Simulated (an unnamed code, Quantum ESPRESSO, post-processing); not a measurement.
# Os(0001), 4 layers: capacitance across a vacuum gap, part 4 of 6

Aim: potential against charge for Os(0001), 4 layers facing a metal electrode, and the capacitance that follows.

Quantum ESPRESSO 7.5; plane-wave DFT, PBEsol, GBRV ultrasoft pseudopotentials; geometry by the unnamed code with PAW datasets.

So far. Step 6 (Self-consistent run: charge 0.0098 e): The electrode's potential over the Fermi level goes from 5.490 to 6.932 eV, the far face's from 5.507 to 5.505 eV. Step 7 (SCF with pw.x: charge 0.0195 e): The electrode's potential over the Fermi level goes from 6.932 to 8.372 eV, the far face's from 5.505 to 5.513 eV.

## (8) SCF with pw.x: charge 0.039 e

q5.in

```
&control
  prefix = 'q5'
  outdir = './out'
  pseudo_dir = './pseudo'
  calculation = 'scf'
  tprnfor = .true.
/
&system
  ibrav = 0
  nat = 4
  ntyp = 1
  ecutwfc = 40
  ecutrho = 200
  occupations = 'smearing'
  smearing = 'mv'
  degauss = 0.02
  assume_isolated = 'esm'
  esm_bc = 'bc3'
  tot_charge = 0.039
/
&electrons
  conv_thr = 1e-08
  mixing_beta = 0.4
  electron_maxstep = 120
  mixing_mode = 'local-TF'
  startingpot = 'file'
/
ATOMIC_SPECIES
  Os  190.2300  os_pbesol_v1.2.uspp.F.UPF
CELL_PARAMETERS angstrom
  2.74000000001769 0.00000000000000 0.00000000000000
  1.37000000000884 2.37290960638468 0.00000000000000
  0.00000000000000 0.00000000000000 21.48969000000000
ATOMIC_POSITIONS crystal
  Os  0.666666666667 0.666666666667 -0.126903194644
  Os  0.000000000000 0.000000000000 -0.026239574144
  Os  0.666666666667 0.666666666667 0.074906673231
  Os  -0.000000000000 -0.000000000000 0.173437137200
K_POINTS automatic
  12 12 1 0 0 0
```

Command:

```
$ cp -r out/q4.save out/q5.save
$ OMP_NUM_THREADS=1 mpirun -n 4 pw.x -nk 4 -in q5.in > q5.out
```

What it wrote:

```text
[banner, memory and clock lines left out]
Program PWSCF v.7.5 starts
[...]
Message from routine setup:
[...]
number of electrons       =        63.96
     number of Kohn-Sham states=           38
     kinetic-energy cutoff     =      40.0000  Ry
     charge density cutoff     =     200.0000  Ry
[...]
number of k points=    19  Marzari-Vanderbilt smearing, width (Ry)=  0.0200
[...]
Dense  grid:    45009 G-vectors     FFT dimensions: (  24,  24, 192)
[...]
The initial density is read from file :
[...]
negative rho (up, down):  4.963E-01 0.000E+00
     Starting wfcs are   52 randomized atomic wfcs
[...]
negative rho (up, down):  4.959E-01 0.000E+00
[...]
estimated scf accuracy    <       5.86287260 Ry
[...]
negative rho (up, down):  4.963E-01 0.000E+00
[...]
estimated scf accuracy    <       0.11880397 Ry
[...]
negative rho (up, down):  4.963E-01 0.000E+00
[...]
estimated scf accuracy    <       0.01503915 Ry
[...]
negative rho (up, down):  4.963E-01 0.000E+00
[...]
estimated scf accuracy    <       0.01702983 Ry
[...]
negative rho (up, down):  4.961E-01 0.000E+00
[...]
estimated scf accuracy    <       0.00673551 Ry
[...]
negative rho (up, down):  4.961E-01 0.000E+00
[...]
estimated scf accuracy    <       0.00550647 Ry
[...]
negative rho (up, down):  4.962E-01 0.000E+00
[...]
estimated scf accuracy    <       0.00599035 Ry
[...]
negative rho (up, down):  4.963E-01 0.000E+00
[...]
estimated scf accuracy    <       0.00097587 Ry
[...]
negative rho (up, down):  4.962E-01 0.000E+00
[...]
estimated scf accuracy    <       0.00146447 Ry
[...]
negative rho (up, down):  4.965E-01 0.000E+00
[...]
estimated scf accuracy    <       0.00119809 Ry
[...]
negative rho (up, down):  4.963E-01 0.000E+00
[...]
estimated scf accuracy    <       0.00068524 Ry
[...]
negative rho (up, down):  4.963E-01 0.000E+00
[...]
estimated scf accuracy    <       0.00029148 Ry
[...]
negative rho (up, down):  4.963E-01 0.000E+00
[...]
estimated scf accuracy    <       0.00018649 Ry
[...]
negative rho (up, down):  4.963E-01 0.000E+00
[...]
estimated scf accuracy    <       0.00003386 Ry
[...]
negative rho (up, down):  4.963E-01 0.000E+00
[...]
estimated scf accuracy    <       0.00001483 Ry
[...]
negative rho (up, down):  4.963E-01 0.000E+00
[...]
estimated scf accuracy    <       0.00001883 Ry
[...]
negative rho (up, down):  4.963E-01 0.000E+00
[...]
estimated scf accuracy    <       0.00002331 Ry
[...]
negative rho (up, down):  4.964E-01 0.000E+00
[...]
estimated scf accuracy    <       0.00003726 Ry
[...]
negative rho (up, down):  4.964E-01 0.000E+00
[...]
estimated scf accuracy    <       0.00002213 Ry
[...]
negative rho (up, down):  4.963E-01 0.000E+00
[...]
estimated scf accuracy    <       0.00003341 Ry
[...]
negative rho (up, down):  4.964E-01 0.000E+00
[...]
estimated scf accuracy    <       0.00000896 Ry
[...]
negative rho (up, down):  4.964E-01 0.000E+00
[...]
estimated scf accuracy    <       0.00000221 Ry
[...]
negative rho (up, down):  4.964E-01 0.000E+00
[...]
estimated scf accuracy    <       0.00003058 Ry
[...]
negative rho (up, down):  4.964E-01 0.000E+00
[...]
estimated scf accuracy    <       0.00000976 Ry
[...]
negative rho (up, down):  4.964E-01 0.000E+00
[...]
estimated scf accuracy    <       0.00000248 Ry
[...]
negative rho (up, down):  4.964E-01 0.000E+00
[...]
estimated scf accuracy    <       0.00000078 Ry
[...]
negative rho (up, down):  4.964E-01 0.000E+00
[...]
estimated scf accuracy    <       0.00000009 Ry
[...]
negative rho (up, down):  4.964E-01 0.000E+00
[...]
estimated scf accuracy    <       0.00000008 Ry
[...]
negative rho (up, down):  4.964E-01 0.000E+00
[...]
estimated scf accuracy    <       0.00000009 Ry
[...]
negative rho (up, down):  4.965E-01 0.000E+00
[...]
estimated scf accuracy    <       0.00000004 Ry
[...]
negative rho (up, down):  4.965E-01 0.000E+00
[...]
estimated scf accuracy    <       0.00000003 Ry
[...]
negative rho (up, down):  4.965E-01 0.000E+00
[...]
estimated scf accuracy    <       0.00000002 Ry
[...]
negative rho (up, down):  4.965E-01 0.000E+00
[...]
estimated scf accuracy    <       0.00000001 Ry
[...]
negative rho (up, down):  4.965E-01 0.000E+00
[...]
estimated scf accuracy    <       0.00000002 Ry
[...]
negative rho (up, down):  4.965E-01 0.000E+00
[...]
estimated scf accuracy    <       0.00000002 Ry
[...]
negative rho (up, down):  4.965E-01 0.000E+00
[...]
estimated scf accuracy    <       0.00000001 Ry
[...]
negative rho (up, down):  4.965E-01 0.000E+00
[...]
estimated scf accuracy    <       0.00000002 Ry
[...]
negative rho (up, down):  4.965E-01 0.000E+00
[...]
the Fermi energy is   -11.2908 ev
!    total energy              =    -794.04950595 Ry
     estimated scf accuracy    <          5.9E-09 Ry
     smearing contrib. (-TS)   =       0.00043355 Ry
     internal energy E=F+TS    =    -794.04993950 Ry
[...]
one-electron contribution =  -73998.36651512 Ry
     hartree contribution      =   36957.56231911 Ry
     xc contribution           =    -148.70068915 Ry
     ewald contribution        =   36395.45494567 Ry
     convergence has been achieved in  38 iterations
     negative rho (up, down):  4.965E-01 0.000E+00
[...]
Total force =     0.049134     Total SCF correction =     0.000715
[...]
```

Read from the output:

* Fermi energy: -11.29 eV
* vacuum line at the lower end of the cell, over the Fermi level: 5.515 eV
* slope of the potential above: 1.089 eV/Å
* vacuum line at the upper end of the cell, over the Fermi level: 11.29 eV

The electrode's potential over the Fermi level goes from 8.372 to 11.292 eV, the far face's from 5.513 to 5.515 eV.

Gauss's law asks for a slope of 180.95 q/A = 1.085 eV/Å in the gap; the run gives 1.089.

Each curve counts from the Fermi level of its own run.

The potential energy (potential at -0.0195 e) oscillates, so the rows of the table below give means over windows of 1.12 Å about each position, cut where the curve ends. Its maxima inside the range that stand out by 2 % of the span (Å: eV): -2.7: -10.6, -1.7: -2.59, -0.6: -11.1, 0.6: -2.76, 1.6: -11.2, 2.7: -3.14, 3.7: -10.6, 6.0: 4.96. Its minima: -3.1: -13.6, -2.4: -13.8, -1.0: -14.3, -0.1: -14.2, 1.2: -14.3, 2.0: -14.4, 3.4: -13.8, 4.1: -13.7.

The runs together. Table of potential energy by z; means over each step:

```csv
z (Å),potential at -0.0195 e (eV),potential at -0.0098 e (eV),potential at 0 e (eV),potential at 0.0098 e (eV),potential at 0.0195 e (eV),potential at 0.039 e (eV)
-10.18,5.50,5.51,5.51,5.51,5.51,5.51
-9.06,5.50,5.51,5.51,5.51,5.51,5.51
-7.94,5.50,5.51,5.51,5.51,5.51,5.51
-6.82,5.50,5.51,5.50,5.50,5.51,5.51
-5.70,5.45,5.47,5.46,5.46,5.47,5.47
-4.58,4.60,4.61,4.61,4.60,4.61,4.61
-3.46,-6.34,-6.33,-6.33,-6.34,-6.33,-6.33
-2.34,-10.4,-10.4,-10.4,-10.4,-10.4,-10.4
-1.22,-8.79,-8.78,-8.79,-8.79,-8.78,-8.78
-0.10,-10.3,-10.3,-10.3,-10.3,-10.3,-10.3
1.02,-9.34,-9.33,-9.33,-9.34,-9.34,-9.34
2.14,-9.90,-9.89,-9.90,-9.90,-9.90,-9.90
3.26,-9.97,-9.97,-9.97,-9.97,-9.97,-9.97
4.38,-7.33,-7.33,-7.33,-7.33,-7.33,-7.33
5.50,4.21,4.29,4.36,4.45,4.53,4.72
6.62,4.81,5.12,5.43,5.76,6.09,6.78
7.74,4.28,4.88,5.49,6.11,6.74,8.03
8.86,3.68,4.57,5.49,6.42,7.35,9.25
9.98,3.07,4.27,5.49,6.72,7.96,10.5
```

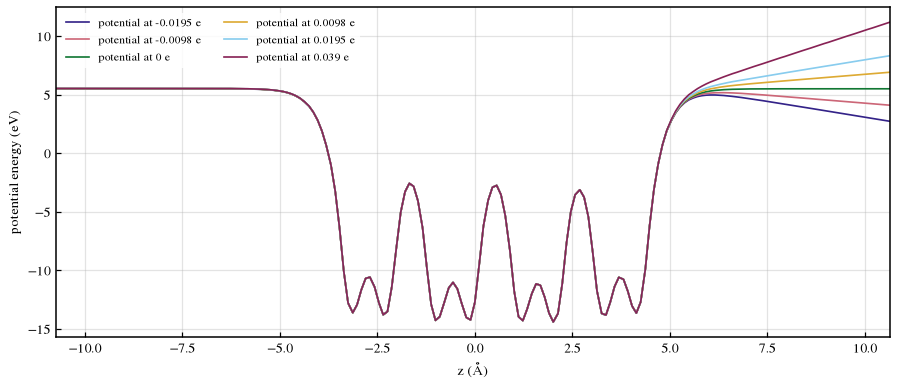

Potential energy, plotted against z.

## (9) Potential against charge, and the capacitance

Read from the output:

| Item | Value |
| --- | --- |
| mean capacitance (straight-line fit) | 1.669 μF/cm² |
| effective gap ε₀/C | 5.305 Å |

Table of electrode's potential less the Fermi level by charge of the slab:

```
charge of the slab (1e13 e/cm²)  electrode's potential less the Fermi level (eV)
                          -3.00                                             2.66
                          -1.51                                             4.06
                           0.00                                             5.49
                           1.51                                             6.93
                           3.00                                             8.37
                           6.00                                             11.3
```

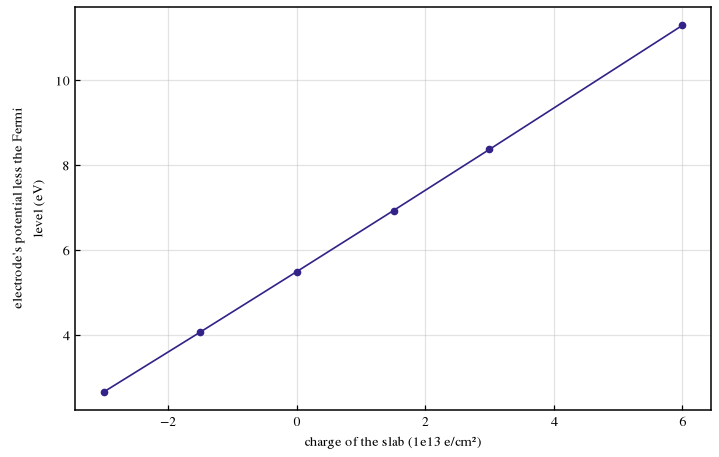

Electrode's potential less the Fermi level, plotted against charge of the slab.

Table of differential capacitance by charge of the slab:

```
charge of the slab (1e13 e/cm²)  differential capacitance (μF/cm²)
                          -2.25                               1.71
                          -0.75                               1.69
                           0.75                               1.67
                           2.25                               1.66
                           4.50                               1.65
```

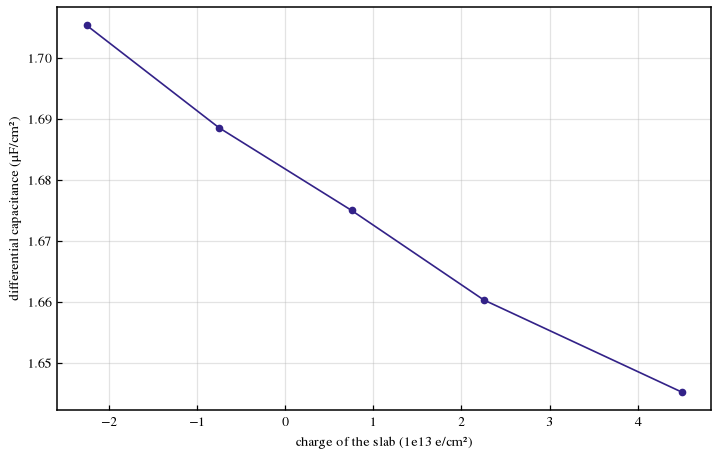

Differential capacitance, plotted against charge of the slab.

## (10) SCF with pw.x: constant Fermi level -3.0 eV

GC-SCF turns the question round: the Fermi level is set (gcscf_mu, against the electrode) and the charge is found.

mu0.in is the input of step 8 with these lines changed:

```diff
@@ -1,3 +1,3 @@
 &control
-  prefix = 'q5'
+  prefix = 'mu0'
   outdir = './out'
@@ -18,10 +18,14 @@
   esm_bc = 'bc3'
-  tot_charge = 0.039
+  lgcscf = .true.
+  gcscf_mu = -3.0
+  gcscf_conv_thr = 0.001
 /
 &electrons
-  conv_thr = 1e-08
-  mixing_beta = 0.4
-  electron_maxstep = 120
-  mixing_mode = 'local-TF'
-  startingpot = 'file'
+  conv_thr = 1e-09
+  mixing_beta = 0.2
+  electron_maxstep = 160
+  mixing_mode = 'TF'
+  diagonalization = 'rmm-davidson'
+  diago_rmm_conv = .false.
+  diago_full_acc = .true.
 /
```

Command:

```
$ OMP_NUM_THREADS=1 mpirun -n 4 pw.x -nk 4 -in mu0.in > mu0.out
```

What it wrote:

```text
[banner, memory and clock lines left out]
Program PWSCF v.7.5 starts
[citation notice left out]

[...]
Message from routine iosys:
[...]
Message from routine setup:
[...]
bravais-lattice index     =            0
     lattice parameter (alat)  =       5.1778  a.u.
     unit-cell volume          =     942.8845 (a.u.)^3
     number of atoms/cell      =            4
     number of atomic types    =            1
     number of electrons       =        64.00
     number of Kohn-Sham states=           38
     kinetic-energy cutoff     =      40.0000  Ry
     charge density cutoff     =     200.0000  Ry
     scf convergence threshold =      1.0E-09
     mixing beta               =       0.2000
     number of iterations used =            8  TF        mixing
     Exchange-correlation= SLA  PW   PSX  PSC
                           (   1   4  10   8   0   0   0)

     Effective Screening Medium Method
     Boundary Conditions: Vacuum-Slab-Metal
     total charge in unit cell        =   0.0000
     grid points for fit at edges     =        4

     >>>>> Grand-Canonical SCF is activated <<<<<
     Initial Total Charge  =     0.000000 e
     Target Fermi Energy   =    -3.000000 eV
     Thr. of Fermi Energy  =     0.001000 eV
     Wave-shift of Kerker  =     0.400000 bohr^-1
     Wave-shift of Hartree =     1.500000 bohr^-1
     Mixing Rate of Fermi  =     0.050000

[...]
PseudoPot. # 1 for Os read from file:
     ./pseudo/os_pbesol_v1.2.uspp.F.UPF
     Pseudo is Ultrasoft + core correction, Zval = 16.0
     Generated by new atomic code, or converted to UPF format
     Using radial grid of  983 points,  8 beta functions with:
                l(1) =   0
                l(2) =   0
                l(3) =   1
                l(4) =   1
                l(5) =   2
                l(6) =   2
                l(7) =   3
                l(8) =   3
     Q(r) pseudized with  8 coefficients,  rinner =    1.150   1.150   1.150
                                                       1.150   1.150   1.150
                                                       1.150

     atomic species   valence    mass     pseudopotential
     Os               16.00   190.23000     Os( 1.00)

      6 Sym. Ops. (no inversion) found

[...]
number of k points=    19  Marzari-Vanderbilt smearing, width (Ry)=  0.0200
[...]
Dense  grid:    45009 G-vectors     FFT dimensions: (  24,  24, 192)

     Smooth grid:    32371 G-vectors     FFT dimensions: (  24,  24, 180)

     Initial potential from superposition of free atoms

     starting charge      61.9999, renormalised to      64.0000

     negative rho (up, down):  5.047E-01 0.000E+00
     Starting wfcs are   52 randomized atomic wfcs

     Self-consistent Calculation

     iteration #  1     ecut=    40.00 Ry     beta= 0.20
     Davidson diagonalization with overlap
     ethr =  1.00E-05,  avg # of iterations = 31.1

     negative rho (up, down):  5.013E-01 0.000E+00

     total energy              =    -794.28054036 Ry
     estimated scf accuracy    <       0.47182347 Ry

     total charge of GC-SCF    =      -0.00163278 e
     the Fermi energy          =      -3.63409209 eV
                        (error :       0.63409209 eV)

     iteration #  2     ecut=    40.00 Ry     beta= 0.20
[...]
negative rho (up, down):  4.950E-01 0.000E+00

[...]
total energy              =    -793.93278646 Ry
     estimated scf accuracy    <       0.28737597 Ry

     total charge of GC-SCF    =      -0.00939851 e
     the Fermi energy          =      -3.65392305 eV
                        (error :       0.65392305 eV)

     iteration #  3     ecut=    40.00 Ry     beta= 0.20
     RMM-DIIS diagonalization
[...]
negative rho (up, down):  4.956E-01 0.000E+00

[...]
total energy              =    -794.06371397 Ry
     estimated scf accuracy    <       0.02464664 Ry

     total charge of GC-SCF    =      -0.01036741 e
     the Fermi energy          =      -3.75368136 eV
                        (error :       0.75368136 eV)

     iteration #  4     ecut=    40.00 Ry     beta= 0.20
     RMM-DIIS diagonalization
[...]
negative rho (up, down):  4.973E-01 0.000E+00

[...]
total energy              =    -794.07198208 Ry
     estimated scf accuracy    <       0.00566942 Ry

     total charge of GC-SCF    =      -0.01077038 e
     the Fermi energy          =      -3.17970506 eV
                        (error :       0.17970506 eV)

     iteration #  5     ecut=    40.00 Ry     beta= 0.20
[...]
negative rho (up, down):  4.997E-01 0.000E+00

[...]
total energy              =    -794.07440954 Ry
     estimated scf accuracy    <       0.00187389 Ry

     total charge of GC-SCF    =      -0.01308550 e
     the Fermi energy          =      -3.15022777 eV
                        (error :       0.15022777 eV)

     iteration #  6     ecut=    40.00 Ry     beta= 0.20
     RMM-DIIS diagonalization
[...]
negative rho (up, down):  5.004E-01 0.000E+00

[...]
total energy              =    -794.07516472 Ry
     estimated scf accuracy    <       0.00066597 Ry

     total charge of GC-SCF    =      -0.01299564 e
     the Fermi energy          =      -2.90499871 eV
                        (error :       0.09500129 eV)

[...]
iteration # 30     ecut=    40.00 Ry     beta= 0.20
[...]
negative rho (up, down):  4.966E-01 0.000E+00

[...]
total energy              =    -794.07534569 Ry
     estimated scf accuracy    <          2.5E-09 Ry

     total charge of GC-SCF    =      -0.01718143 e
     the Fermi energy          =      -2.99958235 eV
                        (error :       0.00041765 eV)

     iteration # 31     ecut=    40.00 Ry     beta= 0.20
     RMM-DIIS diagonalization
[...]
negative rho (up, down):  4.965E-01 0.000E+00

[...]
total energy              =    -794.07535574 Ry
     estimated scf accuracy    <          1.8E-09 Ry

     total charge of GC-SCF    =      -0.01718739 e
     the Fermi energy          =      -2.99953930 eV
                        (error :       0.00046070 eV)

     iteration # 32     ecut=    40.00 Ry     beta= 0.20
     RMM-DIIS diagonalization
[...]
negative rho (up, down):  4.965E-01 0.000E+00

[...]
total energy              =    -794.07534182 Ry
     estimated scf accuracy    <          1.3E-09 Ry

     total charge of GC-SCF    =      -0.01718545 e
     the Fermi energy          =      -2.99948638 eV
                        (error :       0.00051362 eV)

     iteration # 33     ecut=    40.00 Ry     beta= 0.20
     RMM-DIIS diagonalization
[...]
negative rho (up, down):  4.965E-01 0.000E+00

[...]
End of self-consistent calculation

          k = 0.0000 0.0000 0.0000 (  3993 PWs)   bands (ev):

   -89.8164 -89.7529 -89.3737 -89.3442 -49.5718 -49.1424 -48.8073 -48.8073
   -48.7149 -48.7149 -48.6424 -48.5082 -48.3070 -48.3070 -48.2741 -48.2741
   -13.3987 -11.8335 -10.5967 -10.4976  -6.2878  -6.2878  -6.1554  -6.0808
    -6.0794  -6.0794  -5.5266  -5.3739  -5.3739  -5.2314  -5.2314  -3.8247
    -3.8247  -3.6714  -2.6850  -2.5832  -2.5832  -1.5479

          k = 0.0000 0.0962 0.0000 (  4005 PWs)   bands (ev):

   -89.8118 -89.7497 -89.3702 -89.3407 -49.5545 -49.1461 -48.8478 -48.8219
   -48.7872 -48.7253 -48.6162 -48.5176 -48.3521 -48.3203 -48.3181 -48.2854
   -13.1255 -11.5695 -10.3357 -10.2175  -6.6671  -6.4683  -6.3872  -6.0756
    -6.0555  -5.8939  -5.5446  -5.3845  -5.2467  -5.1944  -5.0336  -4.1617
    -3.8991  -3.7750  -3.4068  -2.6608  -2.4488  -1.5550

[...]
the Fermi energy is    -2.9995 ev

!    total energy              =    -794.07511428 Ry
     estimated scf accuracy    <          7.5E-10 Ry

!    total charge of GC-SCF    =      -0.01709925 e
     smearing contrib. (-TS)   =       0.00034158 Ry
     internal energy E=F+TS    =    -794.07545587 Ry

     The total energy is F=E-TS. E is the sum of the following terms:
     one-electron contribution =  -74037.32657973 Ry
     hartree contribution      =   36996.51868975 Ry
     xc contribution           =    -148.72628187 Ry
     ewald contribution        =   36395.45494567 Ry
     pot.stat. contrib. (-muN) =       0.00377031 Ry

     convergence has been achieved in  33 iterations

     negative rho (up, down):  4.965E-01 0.000E+00

     Forces acting on atoms (cartesian axes, Ry/au):

     atom    1 type  1   force =     0.00000000    0.00000000    0.03875025
     atom    2 type  1   force =     0.00000000    0.00000000   -0.01916271
     atom    3 type  1   force =     0.00000000    0.00000000    0.00019491
     atom    4 type  1   force =     0.00000000    0.00000000   -0.01934744

     Total force =     0.047362     Total SCF correction =     0.000644

[...]
```

Numbers from this step:

* Fermi energy: -2.999 eV
* charge found by GC-SCF: -0.01710 e
* vacuum line at the lower end of the cell, over the Fermi level: 5.497 eV
* slope of the potential above: -0.4776 eV/Å
* vacuum line at the upper end of the cell, over the Fermi level: 2.999 eV

The potential energy, planar mean oscillates, so the rows of the table below give means over windows of 1.12 Å about each position, cut where the curve ends. Its maxima inside the range that stand out by 2 % of the span (Å: eV): -2.7: -10.6, -1.7: -2.60, -0.6: -11.1, 0.6: -2.77, 1.6: -11.2, 2.7: -3.14, 3.7: -10.6, 6.2: 5.00. Its minima: -3.1: -13.6, -2.4: -13.8, -1.0: -14.3, -0.1: -14.3, 1.2: -14.3, 2.0: -14.4, 3.4: -13.8, 4.1: -13.7.

Electrostatic potential energy of an electron; zero at the Fermi level. Table of potential energy, planar mean by z; means over each step:

```csv
z (Å),"potential energy, planar mean (eV)"
-10.18,5.50
-9.06,5.50
-7.94,5.50
-6.82,5.49
-5.70,5.45
-4.58,4.60
-3.46,-6.34
-2.34,-10.4
-1.22,-8.80
-0.10,-10.3
1.02,-9.34
2.14,-9.90
3.26,-9.98
4.38,-7.34
5.50,4.23
6.62,4.88
7.74,4.42
8.86,3.90
9.98,3.36
```

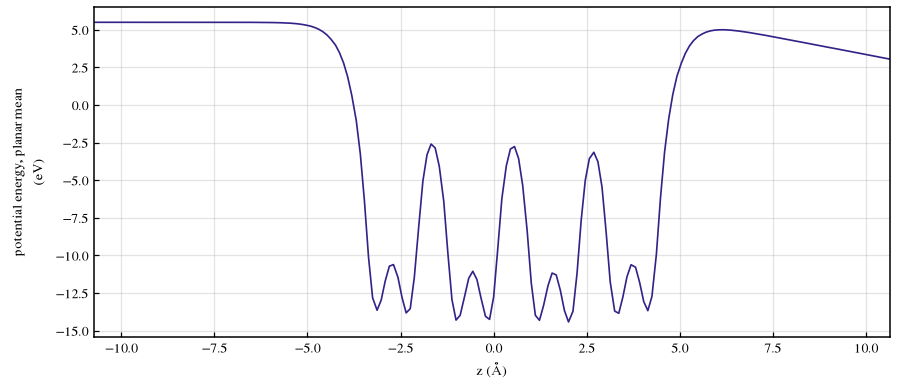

Potential energy, planar mean against z.

Gauss's law asks for a slope of 180.95 q/A = -0.476 eV/Å in the gap; the run gives -0.478.

[end of part 4 of 6]

[Logs are printed without paths, hosts, clocks, repeated set-up lines and the standing remarks that a program may print on its own settings, such as how far it seeks lower states.]

[Hosts, paths, dates, database ids (printed as entryN), source tags and the programs' standing remarks are cut or masked in the printed files.]

[Maps of the electrostatic potential energy from the unnamed code leave out the sawtooth potential of an applied field or a dipole correction, so their vacuum need not be flat; planar profiles and work functions include it.]
